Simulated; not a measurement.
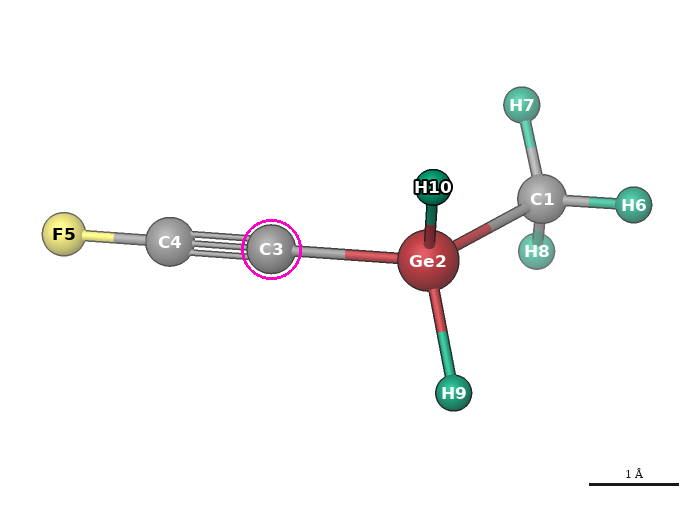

Orthographic view. Depth is shown by fading: the farther an atom, the more it takes the colour of the background. The geometry was computed by an optimisation with PBE-D4/def2-SVP. No frequency run is at hand to confirm it as a minimum.

Which atoms are bonded to the circled atom?

The circled atom is C3; it is bonded to Ge2, C4.

Which atom is nearest the viewer?

H10, 2.1 Å in front of the mean position.

Of C1 and Ge2, which is nearer the viewer?

Ge2; the bond to C1 points away from the viewer, so it looks shorter than its 1.96 Å.

Which atom is farthest from the viewer?

H8, 1.5 Å behind the mean position.

Run time: a run of the calculation behind this (10 atoms in its input) took 3.4 s of wall time on 4 threads of Intel Xeon 6975P-C. The host was shared with other jobs. The program was a development build.
